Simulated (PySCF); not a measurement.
# C₄H₁₁B: NMR shifts at several levels of theory

How much do the NMR shifts of C₄H₁₁B (`BC(C)(C)C`) depend on the level of theory, and what does each level cost?

Programs: PySCF 2.14.0, with density-fitted response routines of our own. Each step states its level of theory. These are calculated values for one molecule in the gas phase, unless marked as measured. Atoms count from 0, in the outputs and in this text.

### Step 1. The starting structure

16 atoms, charge 0, multiplicity 1; geometry from: GFN2-xTB. The atoms were then displaced at random by about 0.01 Å, so the start is not that level's minimum.

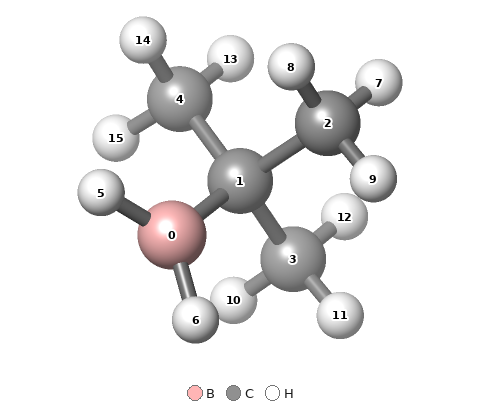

As it starts; boron pink, carbon grey, hydrogen white, atoms numbered.

### Step 2. Geometry optimisation at PBE0-D3(BJ)/def2-SVP

The job: settings as JSON, then the geometry in Å.

```
{"job": {"xc": "PBE0", "basis": "def2-SVP", "d3": "d3bj", "grid": 1, "shake": 0.01, "kind": "geom"}, "charge": 0, "multiplicity": 1}
B     -0.878040     1.203670     0.744440
C     -0.014800     0.095850     0.075030
C     -1.024470    -0.663500    -0.836540
C      1.160130     0.638370    -0.807520
C      0.581140    -0.900780     1.072870
H     -1.462910     1.026450     1.742090
H     -1.045340     2.248260     0.194020
H     -0.474240    -1.471390    -1.338740
H     -1.821980    -1.073620    -0.222780
H     -1.428570    -0.002650    -1.571900
H      1.838810     1.182020    -0.192650
H      0.747590     1.307220    -1.561790
H      1.621060    -0.173100    -1.306450
H      1.091520    -1.695060     0.574520
H     -0.200950    -1.345250     1.699140
H      1.291980    -0.378860     1.746980
```

Command:

```sh
> OMP_NUM_THREADS=1 python probes_run.py task.json out
```

This one command runs all jobs of the session in turn.

Output:

```text
step   0  E = -183.50396180  max force = 0.051639
step   1  E = -183.51166635  max force = 0.004962
step   2  E = -183.51186535  max force = 0.001103
step   3  E = -183.51188002  max force = 0.000618
step   4  E = -183.51188741  max force = 0.000535
step   5  E = -183.51189287  max force = 0.000304
optimisation converged
```

Run time: 31 s. Hardware: 1 thread of Arm Neoverse V1, shared host; peak memory 0.54 GiB.

Step by step:

```csv
step,energy from step 0 (eV),largest force component (eV/Å)
0,0.0000,2.6554
1,-0.2097,0.2552
2,-0.2151,0.0567
3,-0.2155,0.0318
4,-0.2157,0.0275
5,-0.2158,0.0156
```

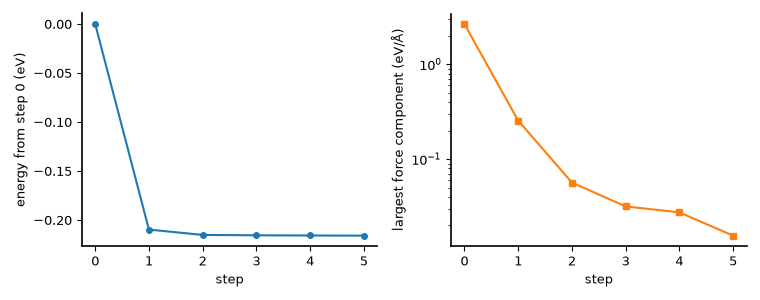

Energy and largest force along the relaxation.

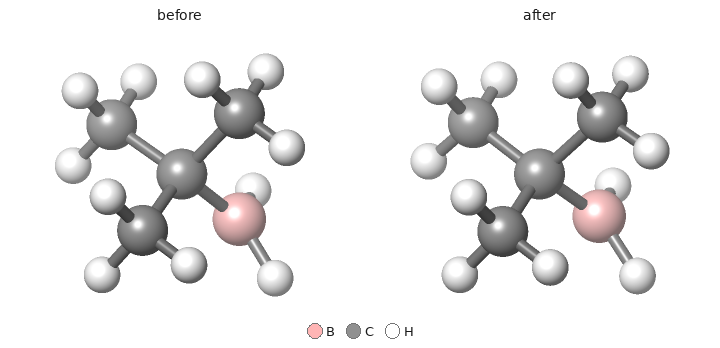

The geometry before (left) and after (right).

Distances of close pairs at the start and the end, largest changes first:

```
  bond  before (Å)  after (Å)  change (Å)
C3–H12       1.058      1.104      +0.046
 B0–H5       1.170      1.212      +0.042
 C1–C3       1.566      1.528      -0.038
C3–H10       1.065      1.102      +0.037
C4–H13       1.068      1.104      +0.036
 C2–H9       1.068      1.102      +0.034
 B0–H6       1.193      1.212      +0.020
 C2–H8       1.087      1.102      +0.015
```

The next job starts from the end point, and lists it.

```csv
at the end point,value
point group (found at 0.08 Å tolerance),Cs
"rotational constants (GHz, main isotopes)","4.811, 4.653, 4.222"
dipole moment (D),0.69
```

### Step 3. Nuclear shieldings: PBE0/pcSseg-1

The job: settings as JSON, then the geometry in Å.

```
{"job": {"kind": "nmr", "xc": "PBE0", "basis": "pcSseg-1", "pop": false}, "charge": 0, "multiplicity": 1}
B     -1.185881     1.293366     0.661257
C     -0.286002     0.175478     0.040340
C     -1.376219    -0.515795    -0.817338
C      0.824059     0.696331    -0.871727
C      0.268689    -0.821297     1.057707
H     -1.813864     1.081473     1.676031
H     -1.353722     2.342617     0.077971
H     -0.922798    -1.364894    -1.358612
H     -2.198396    -0.921608    -0.205649
H     -1.807731     0.159833    -1.573706
H      1.598452     1.227892    -0.295858
H      0.433276     1.397020    -1.625745
H      1.321977    -0.132064    -1.405270
H      0.763921    -1.669744     0.554127
H     -0.527501    -1.227877     1.700401
H      1.014843    -0.347662     1.715302
```

Method: GIAO PBE0/pcSseg-1 NMR shielding, non-relativistic, gas phase.

Output:

```text
coarse grid: 12256 points
cycle   1  E = -183.5371063362  dE =  1.223e-01  |g| = 3.732e-01  |ddm| = 3.152e+00
cycle   2  E = -183.5253353354  dE =  1.177e-02  |g| = 4.393e-01  |ddm| = 7.603e-01
cycle   3  E = -183.5770641169  dE = -5.173e-02  |g| = 3.770e-02  |ddm| = 4.366e-01
cycle   4  E = -183.5773363463  dE = -2.722e-04  |g| = 1.782e-02  |ddm| = 4.854e-02
cycle   5  E = -183.5774098252  dE = -7.348e-05  |g| = 2.862e-03  |ddm| = 1.444e-02
cycle   6  E = -183.5774116219  dE = -1.797e-06  |g| = 8.819e-04  |ddm| = 3.248e-03
final grid: 115136 points
cycle   7  E = -183.6081903760  dE = -3.620e-05  |g| = 8.136e-03  |ddm| = 3.189e-02
cycle   8  E = -183.6081815495  dE =  8.827e-06  |g| = 1.004e-02  |ddm| = 1.619e-02
cycle   9  E = -183.6082080213  dE = -2.647e-05  |g| = 5.777e-04  |ddm| = 9.053e-03
cycle  10  E = -183.6082080936  dE = -7.236e-08  |g| = 1.722e-04  |ddm| = 6.245e-04
cycle  11  E = -183.6082081002  dE = -6.547e-09  |g| = 3.285e-05  |ddm| = 1.255e-04
cycle  12  E = -183.6082081004  dE = -2.485e-10  |g| = 1.011e-05  |ddm| = 4.241e-05
converged SCF energy = -183.6082081004

GIAO shielding tensors (ppm)
atom      isotropic    diamagn.    paramagn.     s11        s22        s33       span
  0 B       16.055     194.524    -178.468    -50.095    -14.218    112.479    162.573
  1 C      152.800     244.971     -92.171    134.672    148.233    175.496     40.824
  2 C      168.776     249.031     -80.255    146.417    167.248    192.662     46.246
  3 C      155.303     247.186     -91.883    133.522    149.541    182.846     49.324
  4 C      155.304     247.225     -91.921    133.503    149.584    182.825     49.322
  5 H       24.189      30.133      -5.944     17.683     26.957     27.927     10.244
  6 H       24.182      30.135      -5.953     17.686     26.950     27.909     10.222
  7 H       30.353      30.397      -0.044     27.676     28.039     35.342      7.666
  8 H       30.865      30.439       0.426     26.214     28.257     38.124     11.910
  9 H       30.862      30.423       0.439     26.217     28.252     38.118     11.902
 10 H       29.923      30.513      -0.590     26.076     27.385     36.309     10.234
 11 H       29.935      30.825      -0.890     25.975     27.467     36.364     10.389
 12 H       30.422      30.799      -0.377     26.945     28.718     35.604      8.659
 13 H       30.418      30.821      -0.402     26.937     28.720     35.598      8.661
 14 H       29.941      30.858      -0.917     25.978     27.483     36.361     10.383
 15 H       29.924      30.541      -0.617     26.082     27.375     36.314     10.232
```

It took 11 s on 1 thread of Arm Neoverse V1, shared host; peak memory 0.71 GiB.

The references, computed at this level on geometries of the same kind, shield at (ppm): 1H TMS 31.27, 13C TMS 184.4, 11B BF3·OEt2 100.7. Their shielding less the atom's gives the shift. The references are single molecules in the gas phase. Atoms listed in one row are averaged.

```csv
atoms,environment,σ (ppm),δ (ppm),δ scaled to CDCl3
C1,fully substituted sp3 carbon bonded to B,152.8,31.6,30.2
"C2, C3, C4",methyl carbon,159.8,24.6,23.4
"H5, H6",hydrogen on a boron bonded to C,24.19,7.08,–
"H7, H8, H9, H10, H11 and 4 more",hydrogen on a methyl carbon,30.29,0.97,1.14
B0,"boron bonded to C, 2 H",16.1,84.7,–
```

The scaled column applies a straight-line fit of computed shieldings to shifts measured in CDCl3 (root-mean-square error 0.21 ppm for H, 2.0 ppm for C).

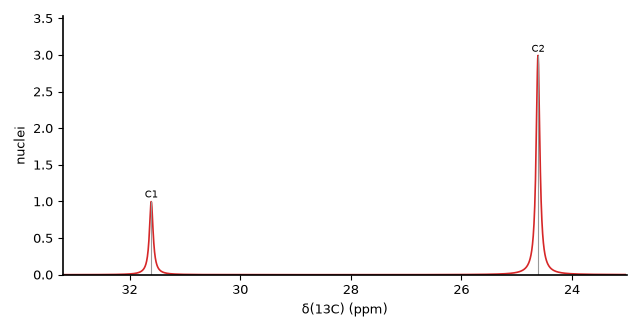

13C lines at the computed shifts, without couplings. Lines are broadened to a width of 0.08 ppm (Lorentzian).

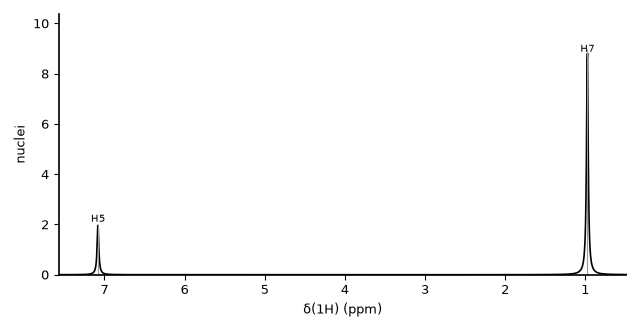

1H lines at the computed shifts, without couplings. Lines are broadened to a width of 0.02 ppm (Lorentzian).

### Step 4. Nuclear shieldings: mPW1PW91/pcSseg-1

Same as in step 3 but for these lines:

```diff
@@ -1,2 +1,2 @@
-{"job": {"kind": "nmr", "xc": "PBE0", "basis": "pcSseg-1", "pop": false}, "charge": 0, "multiplicity": 1}
+{"job": {"kind": "nmr", "xc": "mPW1PW91", "basis": "pcSseg-1", "pop": false}, "charge": 0, "multiplicity": 1}
 B     -1.185881     1.293366     0.661257
```

With the program's defaults for keys left out, this is: GIAO mPW1PW91/pcSseg-1 NMR shielding, non-relativistic, gas phase.

Output:

```text
coarse grid: 12256 points
cycle   1  E = -183.7346475227  dE =  1.206e-01  |g| = 3.748e-01  |ddm| = 3.155e+00
cycle   2  E = -183.7233547154  dE =  1.129e-02  |g| = 4.380e-01  |ddm| = 7.584e-01
cycle   3  E = -183.7748241762  dE = -5.147e-02  |g| = 3.783e-02  |ddm| = 4.355e-01
cycle   4  E = -183.7750976985  dE = -2.735e-04  |g| = 1.797e-02  |ddm| = 4.869e-02
cycle   5  E = -183.7751724330  dE = -7.473e-05  |g| = 2.880e-03  |ddm| = 1.458e-02
cycle   6  E = -183.7751742575  dE = -1.825e-06  |g| = 8.783e-04  |ddm| = 3.270e-03
final grid: 115136 points
cycle   7  E = -183.8070291061  dE = -3.847e-05  |g| = 5.723e-03  |ddm| = 3.119e-02
cycle   8  E = -183.8070250022  dE =  4.104e-06  |g| = 7.022e-03  |ddm| = 1.155e-02
cycle   9  E = -183.8070379361  dE = -1.293e-05  |g| = 4.022e-04  |ddm| = 6.287e-03
cycle  10  E = -183.8070379684  dE = -3.229e-08  |g| = 1.619e-04  |ddm| = 4.831e-04
cycle  11  E = -183.8070379743  dE = -5.872e-09  |g| = 2.813e-05  |ddm| = 1.197e-04
cycle  12  E = -183.8070379744  dE = -1.833e-10  |g| = 7.528e-06  |ddm| = 3.324e-05
converged SCF energy = -183.8070379744

GIAO shielding tensors (ppm)
atom      isotropic    diamagn.    paramagn.     s11        s22        s33       span
  0 B       17.016     194.451    -177.435    -48.739    -12.522    112.310    161.049
  1 C      152.226     245.253     -93.028    134.321    147.643    174.714     40.393
  2 C      167.882     249.063     -81.182    145.740    166.431    191.474     45.733
  3 C      154.546     247.246     -92.700    133.083    148.818    181.737     48.654
  4 C      154.546     247.286     -92.739    133.063    148.861    181.716     48.653
  5 H       24.313      30.206      -5.893     17.870     27.039     28.028     10.157
  6 H       24.306      30.208      -5.902     17.874     27.033     28.010     10.136
  7 H       30.398      30.462      -0.064     27.717     28.098     35.378      7.661
  8 H       30.912      30.492       0.420     26.292     28.324     38.120     11.828
  9 H       30.909      30.476       0.433     26.294     28.319     38.114     11.820
 10 H       29.989      30.585      -0.596     26.161     27.464     36.342     10.181
 11 H       29.989      30.885      -0.895     26.052     27.533     36.382     10.329
 12 H       30.469      30.872      -0.403     27.002     28.769     35.635      8.633
 13 H       30.466      30.894      -0.429     26.995     28.772     35.630      8.635
 14 H       29.994      30.919      -0.924     26.055     27.549     36.378     10.323
 15 H       29.989      30.612      -0.623     26.167     27.454     36.346     10.179
```

Wall time 11 s (1 thread of Arm Neoverse V1, shared host); peak memory 0.71 GiB.

In short: δ C1 31.3, C2 24.6, B0 83.8, H5 7.01, H7 0.97 ppm (means over like atoms).

### Step 5. NMR shieldings: WP04/pcSseg-1

Same as in step 4 but for these lines:

```diff
@@ -1,2 +1,2 @@
-{"job": {"kind": "nmr", "xc": "mPW1PW91", "basis": "pcSseg-1", "pop": false}, "charge": 0, "multiplicity": 1}
+{"job": {"kind": "nmr", "xc": "WP04", "basis": "pcSseg-1", "pop": false}, "charge": 0, "multiplicity": 1}
 B     -1.185881     1.293366     0.661257
```

With the program's defaults for keys left out, this is: GIAO WP04/pcSseg-1 NMR shielding, non-relativistic, gas phase.

Output:

```text
coarse grid: 12256 points
cycle   1  E = -188.8228683977  dE =  5.638e-03  |g| = 6.252e-01  |ddm| = 3.265e+00
cycle   2  E = -188.7407899264  dE =  8.208e-02  |g| = 8.291e-01  |ddm| = 1.277e+00
cycle   3  E = -188.9286894717  dE = -1.879e-01  |g| = 7.179e-02  |ddm| = 8.218e-01
cycle   4  E = -188.9297860042  dE = -1.097e-03  |g| = 2.877e-02  |ddm| = 8.715e-02
cycle   5  E = -188.9299726079  dE = -1.866e-04  |g| = 5.834e-03  |ddm| = 2.128e-02
cycle   6  E = -188.9299801207  dE = -7.513e-06  |g| = 1.820e-03  |ddm| = 6.725e-03
final grid: 115136 points
cycle   7  E = -188.9763714168  dE = -5.935e-05  |g| = 8.811e-03  |ddm| = 3.871e-02
cycle   8  E = -188.9763543354  dE =  1.708e-05  |g| = 1.195e-02  |ddm| = 1.690e-02
cycle   9  E = -188.9763918378  dE = -3.750e-05  |g| = 5.960e-04  |ddm| = 1.005e-02
cycle  10  E = -188.9763919036  dE = -6.572e-08  |g| = 2.836e-04  |ddm| = 7.463e-04
cycle  11  E = -188.9763919217  dE = -1.814e-08  |g| = 3.985e-05  |ddm| = 1.999e-04
cycle  12  E = -188.9763919220  dE = -3.490e-10  |g| = 1.083e-05  |ddm| = 4.442e-05
converged SCF energy = -188.9763919220

GIAO shielding tensors (ppm)
atom      isotropic    diamagn.    paramagn.     s11        s22        s33       span
  0 B       17.550     195.308    -177.759    -44.714     -7.374    104.737    149.452
  1 C      139.667     246.519    -106.851    126.408    133.823    158.771     32.363
  2 C      155.137     249.782     -94.645    134.167    153.455    177.789     43.622
  3 C      143.740     248.487    -104.747    123.998    137.697    169.523     45.525
  4 C      143.734     248.533    -104.799    123.965    137.740    169.497     45.533
  5 H       25.537      31.003      -5.466     19.772     27.864     28.975      9.203
  6 H       25.531      30.995      -5.464     19.777     27.860     28.957      9.179
  7 H       30.617      31.276      -0.659     28.070     28.479     35.302      7.232
  8 H       31.101      30.890       0.211     26.924     28.755     37.624     10.701
  9 H       31.099      30.859       0.240     26.926     28.750     37.621     10.695
 10 H       30.352      31.281      -0.929     26.827     28.013     36.216      9.389
 11 H       30.298      31.340      -1.042     26.687     28.033     36.173      9.486
 12 H       30.704      31.748      -1.044     27.492     29.103     35.518      8.026
 13 H       30.702      31.777      -1.076     27.486     29.107     35.514      8.028
 14 H       30.302      31.395      -1.093     26.689     28.048     36.169      9.480
 15 H       30.352      31.312      -0.960     26.834     28.004     36.219      9.385
```

Run time: 11 s. Hardware: 1 thread of Arm Neoverse V1, shared host; peak memory 0.71 GiB.

Key values: δ C1 32.8, C2 24.9, B0 78.2, H5 6.03, H7 0.95 ppm (means over like atoms).

### Step 6. Nuclear shieldings: B97-2/pcSseg-1

Same as in step 5 but for these lines:

```diff
@@ -1,2 +1,2 @@
-{"job": {"kind": "nmr", "xc": "WP04", "basis": "pcSseg-1", "pop": false}, "charge": 0, "multiplicity": 1}
+{"job": {"kind": "nmr", "xc": "B97-2", "basis": "pcSseg-1", "pop": false}, "charge": 0, "multiplicity": 1}
 B     -1.185881     1.293366     0.661257
```

Level: GIAO B97-2/pcSseg-1 NMR shielding, non-relativistic, gas phase.

Output:

```text
coarse grid: 12256 points
cycle   1  E = -183.7188867399  dE =  8.869e-02  |g| = 3.789e-01  |ddm| = 3.165e+00
cycle   2  E = -183.7032118511  dE =  1.567e-02  |g| = 4.597e-01  |ddm| = 7.957e-01
cycle   3  E = -183.7604472628  dE = -5.724e-02  |g| = 3.950e-02  |ddm| = 4.627e-01
cycle   4  E = -183.7607555530  dE = -3.083e-04  |g| = 1.763e-02  |ddm| = 5.075e-02
cycle   5  E = -183.7608276828  dE = -7.213e-05  |g| = 2.981e-03  |ddm| = 1.443e-02
cycle   6  E = -183.7608296201  dE = -1.937e-06  |g| = 9.518e-04  |ddm| = 3.420e-03
final grid: 115136 points
cycle   7  E = -183.7842044152  dE = -5.558e-05  |g| = 1.637e-03  |ddm| = 3.361e-02
cycle   8  E = -183.7842046203  dE = -2.051e-07  |g| = 1.506e-03  |ddm| = 3.847e-03
cycle   9  E = -183.7842052176  dE = -5.973e-07  |g| = 3.074e-04  |ddm| = 1.636e-03
cycle  10  E = -183.7842052399  dE = -2.230e-08  |g| = 1.020e-04  |ddm| = 3.810e-04
cycle  11  E = -183.7842052424  dE = -2.417e-09  |g| = 2.567e-05  |ddm| = 9.150e-05
cycle  12  E = -183.7842052425  dE = -1.556e-10  |g| = 4.070e-06  |ddm| = 2.235e-05
converged SCF energy = -183.7842052425

GIAO shielding tensors (ppm)
atom      isotropic    diamagn.    paramagn.     s11        s22        s33       span
  0 B       22.174     194.553    -172.380    -40.822     -5.224    112.567    153.389
  1 C      153.008     245.169     -92.161    136.797    147.943    174.283     37.486
  2 C      167.767     248.883     -81.116    145.992    166.128    191.181     45.190
  3 C      154.855     247.147     -92.292    133.748    149.073    181.745     47.998
  4 C      154.855     247.187     -92.332    133.728    149.114    181.722     47.994
  5 H       24.538      30.352      -5.815     18.317     27.152     28.144      9.827
  6 H       24.531      30.353      -5.822     18.322     27.146     28.126      9.805
  7 H       30.450      30.564      -0.114     27.807     28.164     35.380      7.573
  8 H       30.941      30.543       0.398     26.392     28.376     38.056     11.664
  9 H       30.939      30.525       0.413     26.394     28.371     38.050     11.656
 10 H       30.041      30.668      -0.627     26.266     27.525     36.333     10.067
 11 H       30.047      30.935      -0.888     26.161     27.614     36.366     10.206
 12 H       30.518      30.979      -0.461     27.096     28.820     35.639      8.543
 13 H       30.515      31.002      -0.487     27.089     28.823     35.633      8.545
 14 H       30.052      30.972      -0.919     26.164     27.630     36.363     10.199
 15 H       30.042      30.696      -0.655     26.272     27.515     36.337     10.065
```

Wall time 11 s (1 thread of Arm Neoverse V1, shared host); peak memory 0.71 GiB.

Key values: δ C1 30.7, C2 24.5, B0 79.6, H5 6.84, H7 0.98 ppm (means over like atoms).

### Step 7. NMR shieldings: BHandHLYP/pcSseg-1

Same as in step 6 but for these lines:

```diff
@@ -1,2 +1,2 @@
-{"job": {"kind": "nmr", "xc": "B97-2", "basis": "pcSseg-1", "pop": false}, "charge": 0, "multiplicity": 1}
+{"job": {"kind": "nmr", "xc": "BHandHLYP", "basis": "pcSseg-1", "pop": false}, "charge": 0, "multiplicity": 1}
 B     -1.185881     1.293366     0.661257
```

Method: GIAO BHandHLYP/pcSseg-1 NMR shielding, non-relativistic, gas phase.

Output:

```text
coarse grid: 12256 points
cycle   1  E = -183.6725475631  dE =  2.685e-01  |g| = 2.880e-01  |ddm| = 3.106e+00
cycle   2  E = -183.6890015643  dE = -1.645e-02  |g| = 1.959e-01  |ddm| = 4.349e-01
cycle   3  E = -183.6987547356  dE = -9.753e-03  |g| = 4.477e-02  |ddm| = 2.090e-01
cycle   4  E = -183.6992735814  dE = -5.188e-04  |g| = 1.126e-02  |ddm| = 4.857e-02
cycle   5  E = -183.6993027701  dE = -2.919e-05  |g| = 1.765e-03  |ddm| = 9.480e-03
cycle   6  E = -183.6993035861  dE = -8.160e-07  |g| = 4.739e-04  |ddm| = 1.948e-03
final grid: 115136 points
cycle   7  E = -183.7267014142  dE = -1.631e-05  |g| = 3.181e-03  |ddm| = 1.505e-02
cycle   8  E = -183.7267018949  dE = -4.808e-07  |g| = 2.904e-03  |ddm| = 5.256e-03
cycle   9  E = -183.7267040660  dE = -2.171e-06  |g| = 1.604e-04  |ddm| = 2.494e-03
cycle  10  E = -183.7267040714  dE = -5.450e-09  |g| = 9.055e-05  |ddm| = 2.426e-04
cycle  11  E = -183.7267040734  dE = -1.956e-09  |g| = 1.131e-05  |ddm| = 7.102e-05
cycle  12  E = -183.7267040734  dE = -4.570e-11  |g| = 2.536e-06  |ddm| = 1.670e-05
converged SCF energy = -183.7267040734

GIAO shielding tensors (ppm)
atom      isotropic    diamagn.    paramagn.     s11        s22        s33       span
  0 B       20.389     193.803    -173.413    -43.581     -7.515    112.264    155.845
  1 C      155.096     244.085     -88.989    138.406    150.823    176.059     37.653
  2 C      167.765     248.152     -80.387    146.191    165.724    191.379     45.187
  3 C      155.285     246.291     -91.006    134.345    149.424    182.086     47.741
  4 C      155.282     246.331     -91.049    134.319    149.468    182.060     47.742
  5 H       24.715      30.288      -5.573     18.622     27.167     28.354      9.732
  6 H       24.708      30.289      -5.581     18.627     27.162     28.334      9.707
  7 H       30.564      30.545       0.020     27.764     28.287     35.642      7.878
  8 H       31.046      30.583       0.463     26.405     28.470     38.262     11.858
  9 H       31.044      30.567       0.477     26.408     28.466     38.258     11.850
 10 H       30.164      30.616      -0.452     26.252     27.647     36.593     10.341
 11 H       30.142      30.915      -0.773     26.132     27.671     36.623     10.491
 12 H       30.606      30.915      -0.309     27.082     28.909     35.827      8.745
 13 H       30.603      30.938      -0.335     27.075     28.912     35.822      8.747
 14 H       30.147      30.950      -0.803     26.135     27.688     36.619     10.484
 15 H       30.164      30.644      -0.480     26.259     27.637     36.598     10.339
```

It took 11 s on 1 thread of Arm Neoverse V1, shared host; peak memory 0.71 GiB.

Key values: δ C1 28.9, C2 24.5, B0 84.2, H5 6.73, H7 0.95 ppm (means over like atoms).

(Continued in part 2 of 2.)
